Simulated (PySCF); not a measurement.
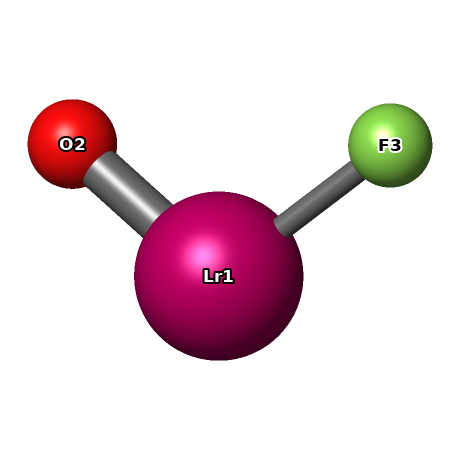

The thickness of each stick grows with its Mayer bond order. The species is neutral and a spin singlet. The geometry was computed by an optimisation with PBE0/RSC97/def2-SVP with core potentials. Method: PBE0/RSC97/def2-SVP, core potentials on Lr (PySCF 2.14.0).

List the Mayer bond orders of Lr1–O2, Lr1–F3.

```
  bond  Mayer order  length (Å)
Lr1–O2         2.29       1.843
Lr1–F3         1.07       2.001
```

The search tried a few shapes and spins; others may lie lower.

Cost: the PySCF run behind this (3 atoms in its input) took 1.7 min of wall time on 4 threads (processor not recorded).
